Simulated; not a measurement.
# MnBr2 (1T sheet): how robust is the cRPA U?

Wanted: the sensitivity and cost of U and J for MnBr2 (1T sheet).

Program: an electronic-structure code. Level of theory: constrained RPA on LDA, plane waves, PAW. Results are calculated unless marked as measured.

## Step 1: Starting point

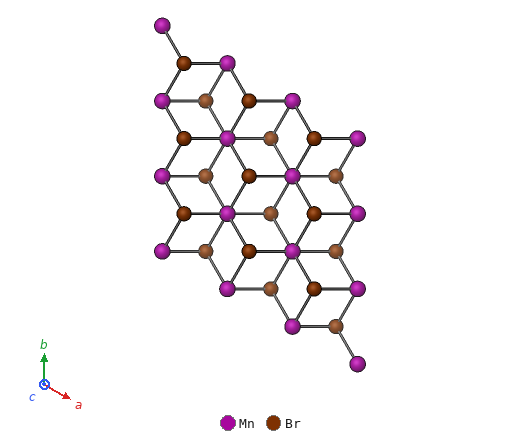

Start, viewed from above; manganese purple, bromine brown. 3×3×1 cells are drawn. Some periodic images of atoms are drawn too.

The cell holds 3 atoms: 1 Mn and 2 Br. Its edges and angles: a = 3.477 Å, b = 3.477 Å, c = 30.018 Å, α = 90.0°, β = 90.0°, γ = 120.0°. Vacuum lies along c.

The structure was relaxed with LDA. The structure was generated from a model, not taken from a measurement. The runs that relaxed it are not among those shown. The program's search for lower electronic states was switched off, so nothing shows that the state found is the lowest. The default PAW set here is soft_2. Its files were made with PBE. The Coulomb interaction is cut off across the vacuum.

## Step 2: Base: Mn t2g, bands v3 to v1, 6×6×1 mesh, medium accuracy

Constrained RPA screens the interaction with every transition except those inside the target bands, which a later many-body model would treat itself.

Contents of input.yaml:

```yaml
crystal:
  lattice:
    - [0.0, 2.458296, 2.458296]
    - [2.458296, -2.458296, 0.0]
    - [17.33064614, 17.33064614, -17.33064614]
  atoms:
    - { symbol: Mn, position: [0.0, 0.0, 0.3182933598] }
    - { symbol: Br, position: [0.3333333333, 0.6666666667, 0.3625912518] }
    - { symbol: Br, position: [0.6666666667, 0.3333333333, 0.2739954678] }
  periodic: [true, true, false]
kpoints:
  mp_grid: { grid: [12, 12, 1] }
hamiltonian:
  xc: lda
scf:
  occupations: { method: gaussian, width: 0.08 }
  n_extra_bands: 19
  max_iter: 150
  lower_state_search: "off"
output:
  crpa:
    kmesh: [6, 6, 1]
    target_bands: [v3, v1]
    projections: [{ species: Mn, l: d, shell: 3, orbitals: [dxz, dyz, dxy] }]
  local_orbitals:
    kmesh: [12, 12, 1]
    orbitals: [{ species: Mn, l: d, shell: 3, orbitals: [dxz, dyz, dxy] }]
    window: { bands: [v3, v1] }
    seedname: lo
```

Launch:

```
$ dft run input.yaml --threads 4 --pin off --max-ram 14745MiB --backend cpu --events-out ev --progress --plain --runs-dir out
```

Numbers of over 12 decimals in the logs are rounded to 6 here.

The log of the run:

```text
scf.n_extra_bands = 19 over 15 filled bands (N_el = 29.0): the run solves 34 bands
Engine: dft, aarch64-unknown-linux-gnu
Pseudopotentials: kind: paw
Pseudopotential: Mn, paw, valence charge 15, recommended cutoff 420 eV (normal), Mn.paw
Pseudopotential: Br, paw, valence charge 7, recommended cutoff 420 eV (normal), Br.paw
Functional definition: SPW92
  exchange = slater_x
  correlation = pw_c
Crystal: 3 atoms, lattice volume = 314.199 Å³
Basis set: ecut = 420 eV, 6131 PW (Γ)
Bands: 34, of which v1, the nominal top of the filled ones, is band 15 counted from 1 (14 counted from 0)
Symmetry: 12 space group operations
Space group: P-3m1 (ITA 164), of the structure as read, at distance tolerance 6.8e-5 Å
k-points: 19 of 144
Non-local potential: Mn, projectors of the file, l = 0: 3, l = 1: 2, l = 2: 3, l = 3: 1
Non-local potential: Br, projectors of the file, l = 0: 2, l = 1: 2, l = 2: 2
PAW form: soft (Blöchl's): semilocal exchange-correlation on the pseudo side does not see the compensation charge
PAW frozen core: Mn, regenerated for the run's functional, and the local potential with it (the file was generated under x = pbe(κ = 0.804, μ = 0.219515), c = pbe(β = 0.066725))
PAW frozen core: Br, regenerated for the run's functional, and the local potential with it (the file was generated under x = pbe(κ = 0.804, μ = 0.219515), c = pbe(β = 0.066725))
PAW one-centre angular grid: Mn, 590 points (default); XC on 64 Gauss nodes
PAW one-centre angular grid: Br, 110 points (default); XC on 64 Gauss nodes
Initial density: superposition of atomic densities (neutral atoms: chi_scale 0, normalization atom), corrected by the library's trained network
Initial wavefunctions: pseudopotential atomic-orbital guess
Functional: x = slater, c = lda
SCF iter   1: F=—  HF=-9229.294219 eV  |F-HF|=—  |Δ(HF+E_count)|=         —  Δρ=1.08e-2  dr2=9.28e-2  ethr=1.77e-3  ⟨swp⟩=11.9  Hψ=5396  notcnv=0  defer=143
preconditioner: auto → LDOS  [metal: Δε(μ)=0.035 eV  Ē_g=13.481 eV  σ=0.080 eV  W_gap=0.24  n_scr=16 (ndim 8)  ℏωp=9.6 eV  f_vac=0.780  D(μ)=9.44/eV (n_scr^D=76)  β→1.0]
SCF iter   2: F=—  HF=-9229.430294 eV  |F-HF|=—  |Δ(HF+E_count)|=   1.36e-1  Δρ=2.74e-2  dr2=6.58e-1  ethr=3.20e-4  ⟨swp⟩=2.5  Hψ=1210  notcnv=0  defer=259  recentre
SCF iter   3: F=—  HF=-9229.271758 eV  |F-HF|=—  |Δ(HF+E_count)|=   1.59e-1  Δρ=3.80e-3  dr2=1.18e-2  ethr=3.20e-4  ⟨swp⟩=2.8  Hψ=811  notcnv=0  defer=259
SCF iter   4: F=—  HF=-9229.268637 eV  |F-HF|=—  |Δ(HF+E_count)|=   3.12e-3  Δρ=7.10e-4  dr2=1.29e-3  ethr=4.08e-5  ⟨swp⟩=3.2  Hψ=1011  notcnv=0  defer=257
SCF iter   5: F=—  HF=-9229.268525 eV  |F-HF|=—  |Δ(HF+E_count)|=   1.12e-4  Δρ=3.81e-4  dr2=3.96e-4  ethr=4.43e-6  ⟨swp⟩=2.6  Hψ=647  notcnv=0  defer=257
SCF iter   6: F=—  HF=-9229.268512 eV  |F-HF|=—  |Δ(HF+E_count)|=   1.31e-5  Δρ=2.05e-4  dr2=1.67e-4  ethr=1.36e-6  ⟨swp⟩=1.5  Hψ=436  notcnv=0  defer=257
SCF iter   7: F=—  HF=-9229.268531 eV  |F-HF|=—  |Δ(HF+E_count)|=   1.93e-5  Δρ=1.71e-4  dr2=3.05e-5  ethr=5.75e-7  ⟨swp⟩=2.7  Hψ=556  notcnv=0  defer=257
SCF iter   8: F=—  HF=-9229.268531 eV  |F-HF|=—  |Δ(HF+E_count)|=   4.99e-7  Δρ=2.30e-5  dr2=9.96e-7  ethr=1.05e-7  ⟨swp⟩=1.7  Hψ=626  notcnv=0  defer=255
SCF iter   9: F=-9229.268532 eV  HF=-9229.268532 eV  |F-HF|=2.10e-9  |Δ(HF+E_count)|=   6.64e-7  Δρ=8.05e-6  dr2=7.67e-8  ethr=3.45e-10  ⟨swp⟩=19.1  Hψ=5903  notcnv=0
SCF 1 converged in 9 iterations: F = -9229.268532 eV  dr2 = 7.67e-8
[...]
NSCF: frozen V_eff on 22 k-points
NSCF: frozen V_eff on 7 k-points
[...]
cRPA screening: q 1/36
cRPA screening: q 2/36
cRPA screening: q 8/36 (q-point 3)
cRPA screening: q 14/36 (q-point 4)
cRPA screening: q 17/36 (q-point 8)
cRPA screening: q 23/36 (q-point 9)
cRPA screening: q 35/36 (q-point 15)
SCF converged after 9 iterations
Free energy (F): -9229.268532 eV
Harris-Foulkes:  -9229.268532 eV  (|F-HF|=2.10e-9)
Internal energy: -9229.224227 eV  (E = F + TS)
E sigma→0 (E₀):  -9229.246379 eV
Entropy (-TS):   -0.044305 eV (-14.768 meV/atom)
Fermi energy:    -4.382332 eV
--- Per-component energies (eV) ---
  E_band       = -696.923822
  E_kinetic    = 580.946808
  E_local      = -48557.509652  (includes V_loc(G=0)·N_el)
  E_nonlocal   = 392.737912
  E_hartree    = 23785.686582
  E_xc         = -636.860718
  E_vxc        = -357.021688  (∫ρ·V_xc dr)
  E_paw        = -5566.427310  (= ΣΔE_a)
  E_vpaw       = -327.461630  (= ΣTr[D̂ρ^β])
  E_aug_tail   = -0.000013  (compensation charges beyond the density's cutoff)
  E_ewald      = 20771.405189
  E_core_change = 0.796976  (= ΣΔE_core)
  E_smearing   = -0.044305  (= −TS)
  E_closure    = -0.000000  (closes the sum)
  Σ components = -9229.268532   (vs F -9229.268532, Δ=0.00e0)
--- Band table (eV; the first three rows and the last of 19) ---
  k-point 0: bands = [... 11 lower, -6.9179, -5.1931, -5.1931, -4.7428, -2.8632, -2.8632, -1.1426, -0.4420, ... 15 higher]
  k-point 1: bands = [... 11 lower, -7.1087, -5.1362, -5.0296, -4.6491, -3.1517, -2.9329, -0.9136, -0.3315, ... 15 higher]
  k-point 2: bands = [... 11 lower, -7.5069, -5.1630, -4.7309, -4.4673, -3.5583, -3.0681, -0.4103, -0.0338, ... 15 higher]
  k-point 18: bands = [... 11 lower, -8.7761, -4.9085, -4.3724, -4.3724, -3.3825, -3.3825, 1.3049, 2.3124, ... 15 higher]
  the weakly bound empty levels are not read free of the cell's end (no_gap_told)
--- cRPA (band scheme, projected local orbitals): target bands 13..15 (1-based), 3 Wannier function(s), 6×6×1 mesh, 30 bands' worth read of 35 solved, ecut_chi 136.0 eV, v(q+G=0) probe_charge, pair densities all_electron ---
  χ-basis size per q: N_G = 1113..1152
  window electrons = 5.0000, filled by tetrahedron_uncorrected; constrained ε̄⁻¹(q = 0, 0) head = 0.543336; min gauge Gram eig = 0.7913
  Kanamori averages over each shell's own Wannier functions (sites counted from 0, functions from 1):
    Site 0, 3D, 3 of 5 d orbitals (Wannier functions 1, 2, 3; wannier90's mr 2, 3, 5):
      screened: U = 2.7106 eV, U' = 1.8788 eV, J = 0.3913 eV
      screened, to within: U = 3.8e-3 eV, U' = 3.8e-3 eV, J = 7.0e-4 eV
      bare: V = 17.0218 eV, V' = 15.7951 eV, J = 0.5934 eV
  Hermiticity witness max|P − P†| over intra, direct and exchange elements: 1.24e-14 eV (screened), 2.43e-17 eV (bare)
  Reality witness max|Im| over intra, direct and exchange elements: 3.34e-17 eV (screened), 6.55e-17 eV (bare)
```

Wall time 99 s (4 threads of Arm Neoverse V2, shared host); peak memory 1.7 GiB.

In the SCF lines HF is the Harris–Foulkes energy and dr2 the Hartree energy of the density residual, in eV; the loop may stop once dr2 is under the threshold and the program's other checks hold. Hψ counts applications of the Hamiltonian.

This step gave:

- U: 2.711 eV
- U prime (inter-orbital): 1.879 eV
- J: 0.3913 eV
- bare V: 17.02 eV
- bare J: 0.5934 eV
- stated bound on U: 0.003788 eV
- U over bare V: 0.1592
- electrons in the window: 5.000
- head of the constrained inverse dielectric matrix: 0.5433
- least eigenvalue of the projection's overlap: 0.7913
- target functions: 3
- bands in the sums: 30
- r.m.s. miss of the model bands: 8.80e-4 eV
- width of the target bands: 1.146 eV
- weight of the projected orbitals in the window: 0.9087

On the Mn t2g shell, screening brings the on-site interaction from 17.0 eV down to U = 2.71 eV.

## Step 3: Changed: 9×9×1 mesh

input.yaml: that of step 2 with these lines changed.

```diff
@@ -21,9 +21,4 @@
   crpa:
-    kmesh: [6, 6, 1]
+    kmesh: [9, 9, 1]
     target_bands: [v3, v1]
     projections: [{ species: Mn, l: d, shell: 3, orbitals: [dxz, dyz, dxy] }]
-  local_orbitals:
-    kmesh: [12, 12, 1]
-    orbitals: [{ species: Mn, l: d, shell: 3, orbitals: [dxz, dyz, dxy] }]
-    window: { bands: [v3, v1] }
-    seedname: lo
```

The log of the run:

```text
[...]
Crystal: 3 atoms, lattice volume = 314.199 Å³
Basis set: ecut = 420 eV, 6131 PW (Γ)
Bands: 34, of which v1, the nominal top of the filled ones, is band 15 counted from 1 (14 counted from 0)
Symmetry: 12 space group operations
[...]
k-points: 19 of 144
[...]
SCF iter   1: F=—  HF=-9229.294219 eV  |F-HF|=—  |Δ(HF+E_count)|=         —  Δρ=1.08e-2  dr2=9.28e-2  ethr=1.77e-3  ⟨swp⟩=11.9  Hψ=5396  notcnv=0  defer=143
[...]
SCF iter   9: F=-9229.268532 eV  HF=-9229.268532 eV  |F-HF|=2.10e-9  |Δ(HF+E_count)|=   6.64e-7  Δρ=8.05e-6  dr2=7.67e-8  ethr=3.45e-10  ⟨swp⟩=19.1  Hψ=5903  notcnv=0
SCF 1 converged in 9 iterations: F = -9229.268532 eV  dr2 = 7.67e-8
[...]
NSCF: frozen V_eff on 12 k-points
[...]
cRPA screening: q 1/81
cRPA screening: q 2/81
cRPA screening: q 8/81 (q-point 3)
cRPA screening: q 14/81 (q-point 4)
cRPA screening: q 20/81 (q-point 5)
[...]
Internal energy: -9229.224227 eV  (E = F + TS)
E sigma→0 (E₀):  -9229.246379 eV
Entropy (-TS):   -0.044305 eV (-14.768 meV/atom)
Fermi energy:    -4.382332 eV
[...]
--- Band table (eV; the first three rows and the last of 19) ---
  k-point 0: bands = [... 11 lower, -6.9179, -5.1931, -5.1931, -4.7428, -2.8632, -2.8632, -1.1426, -0.4420, ... 15 higher]
  k-point 1: bands = [... 11 lower, -7.1087, -5.1362, -5.0296, -4.6491, -3.1517, -2.9329, -0.9136, -0.3315, ... 15 higher]
  k-point 2: bands = [... 11 lower, -7.5069, -5.1630, -4.7309, -4.4673, -3.5583, -3.0681, -0.4103, -0.0338, ... 15 higher]
  k-point 18: bands = [... 11 lower, -8.7761, -4.9085, -4.3724, -4.3724, -3.3825, -3.3825, 1.3049, 2.3124, ... 15 higher]
  the weakly bound empty levels are not read free of the cell's end (no_gap_told)
[...]
χ-basis size per q: N_G = 1113..1147
[...]
Site 0, 3D, 3 of 5 d orbitals (Wannier functions 1, 2, 3; wannier90's mr 2, 3, 5):
      screened: U = 2.6740 eV, U' = 1.8438 eV, J = 0.3904 eV
      screened, to within: U = 3.7e-3 eV, U' = 3.7e-3 eV, J = 7.0e-4 eV
      bare: V = 16.9905 eV, V' = 15.7653 eV, J = 0.5926 eV
[...]
[key lines of the parts left out:]
SCF converged after 9 iterations
Free energy (F): -9229.268532 eV
```

Elapsed: 4.9 min, on 4 threads; peak memory 1.9 GiB.

Numbers from this step:

| Item | Value |
| --- | --- |
| U | 2.674 eV |
| U prime (inter-orbital) | 1.844 eV |
| J | 0.3904 eV |
| bare V | 16.99 eV |
| bare J | 0.5926 eV |
| stated bound on U | 0.003622 eV |
| U over bare V | 0.1574 |
| electrons in the window | 5.000 |
| head of the constrained inverse dielectric matrix | 0.5458 |
| least eigenvalue of the projection's overlap | 0.7846 |
| target functions | 3 |
| bands in the sums | 30 |
| width of the target bands | 1.146 eV |
| weight of the projected orbitals in the window | 0.9087 |

On the Mn t2g shell, screening brings the on-site interaction from 17.0 eV down to U = 2.67 eV.

## Step 4: Changed: 3×3×1 mesh

input.yaml: that of step 3 with these lines changed.

```diff
@@ -21,3 +21,3 @@
   crpa:
-    kmesh: [9, 9, 1]
+    kmesh: [3, 3, 1]
     target_bands: [v3, v1]
```

The log of the run:

```text
[...]
Crystal: 3 atoms, lattice volume = 314.199 Å³
Basis set: ecut = 420 eV, 6131 PW (Γ)
Bands: 34, of which v1, the nominal top of the filled ones, is band 15 counted from 1 (14 counted from 0)
Symmetry: 12 space group operations
[...]
k-points: 19 of 144
[...]
the weakly bound empty levels are not read free of the cell's end (no_gap_told)
[...]
χ-basis size per q: N_G = 1113..1143
[...]
Site 0, 3D, 3 of 5 d orbitals (Wannier functions 1, 2, 3; wannier90's mr 2, 3, 5):
      screened: U = 2.9745 eV, U' = 2.1014 eV, J = 0.4097 eV
      screened, to within: U = 4.5e-3 eV, U' = 4.5e-3 eV, J = 7.9e-4 eV
      bare: V = 17.4522 eV, V' = 16.1996 eV, J = 0.6066 eV
[...]
[key lines of the parts left out:]
SCF converged after 9 iterations
Free energy (F): -9229.268532 eV
Fermi energy:    -4.382332 eV
```

Run time: 28 s. Hardware: 4 threads; peak memory 1.6 GiB; 1.7 min of CPU time.

Numbers from this step:

```yaml
u: 2.975 eV
u_prime_inter_orbital: 2.101 eV
j: 0.4097 eV
bare_v: 17.45 eV
bare_j: 0.6066 eV
stated_bound_on_u: 0.004459 eV
u_over_bare_v: 0.1704
electrons_in_the_window: 5.000
head_of_the_constrained_inverse_dielectric_matrix: 0.5245
least_eigenvalue_of_the_projection_s_overlap: 0.8139
target_functions: 3
bands_in_the_sums: 30
width_of_the_target_bands: 1.146 eV
weight_of_the_projected_orbitals_in_the_window: 0.9087
```

On the Mn t2g shell, screening brings the on-site interaction from 17.5 eV down to U = 2.97 eV.

## Step 5: Changed: sums over states on smooth products

input.yaml: that of step 4 with these lines changed.

```diff
@@ -21,4 +21,8 @@
   crpa:
-    kmesh: [3, 3, 1]
+    kmesh: [6, 6, 1]
     target_bands: [v3, v1]
     projections: [{ species: Mn, l: d, shell: 3, orbitals: [dxz, dyz, dxy] }]
+    accuracy: sum_over_states
+    pair_densities: pseudo
+    n_empty_bands: 30
+    ecut_chi: 136
```

The log of the run:

```text
[...]
Crystal: 3 atoms, lattice volume = 314.199 Å³
Basis set: ecut = 420 eV, 6131 PW (Γ)
Bands: 34, of which v1, the nominal top of the filled ones, is band 15 counted from 1 (14 counted from 0)
Symmetry: 12 space group operations
[...]
k-points: 19 of 144
[...]
χ-basis size per q: N_G = 1113..1152
[...]
U and J over all bands: no bound (output.crpa.accuracy: sum_over_states); those below are of the sums over the bands read on the sphere of ecut_chi alone
[...]
Site 0, 3D, 3 of 5 d orbitals (Wannier functions 1, 2, 3; wannier90's mr 2, 3, 5):
      screened: U = 2.9820 eV, U' = 1.8868 eV, J = 0.5019 eV
      bare: V = 17.0218 eV, V' = 15.7951 eV, J = 0.5934 eV
[...]
[key lines of the parts left out:]
SCF converged after 9 iterations
Free energy (F): -9229.268532 eV
Fermi energy:    -4.382332 eV
```

It took 10 s on 4 threads; peak memory 0.63 GiB.

This variant gives U = 2.98 eV against 2.71 eV. It is a finite sum over empty states with no bound on its error and stays out of the table below.

## Step 6: Changed: sums over states

input.yaml: that of step 5 with these lines changed.

```diff
@@ -25,3 +25,2 @@
     accuracy: sum_over_states
-    pair_densities: pseudo
     n_empty_bands: 30
```

The log of the run:

```text
[...]
Crystal: 3 atoms, lattice volume = 314.199 Å³
Basis set: ecut = 420 eV, 6131 PW (Γ)
Bands: 34, of which v1, the nominal top of the filled ones, is band 15 counted from 1 (14 counted from 0)
Symmetry: 12 space group operations
[...]
k-points: 19 of 144
[...]
k-point 18: bands = [... 11 lower, -8.7761, -4.9085, -4.3724, -4.3724, -3.3825, -3.3825, 1.3049, 2.3124, ... 15 higher]
  the weakly bound empty levels are not read free of the cell's end (no_gap_told)
[...]
χ-basis size per q: N_G = 1113..1152
[...]
Site 0, 3D, 3 of 5 d orbitals (Wannier functions 1, 2, 3; wannier90's mr 2, 3, 5):
      screened: U = 2.8809 eV, U' = 1.8749 eV, J = 0.4589 eV
      bare: V = 17.0218 eV, V' = 15.7951 eV, J = 0.5934 eV
[...]
[key lines of the parts left out:]
SCF converged after 9 iterations
Free energy (F): -9229.268532 eV
Fermi energy:    -4.382332 eV
```

It took 12 s on 4 threads; peak memory 0.71 GiB; 44 s of CPU time.

This variant gives U = 2.88 eV against 2.71 eV. It is a finite sum over empty states with no bound on its error and stays out of the table below.

[end of part 1 of 2]

[Paths, hosts, dates, memory and timing lines, banners, echoed tables and standing remarks are left out of the program output.]

[Logs are printed without paths, hosts, clocks, repeated set-up lines and the standing remarks that a program may print on its own settings, such as how far it seeks lower states.]

[Runs of the session that timed out or met a known fault of the program may be left out.]

[Hosts, paths, dates, database ids (printed as entryN), source tags and the programs' standing remarks are cut or masked in the printed files.]
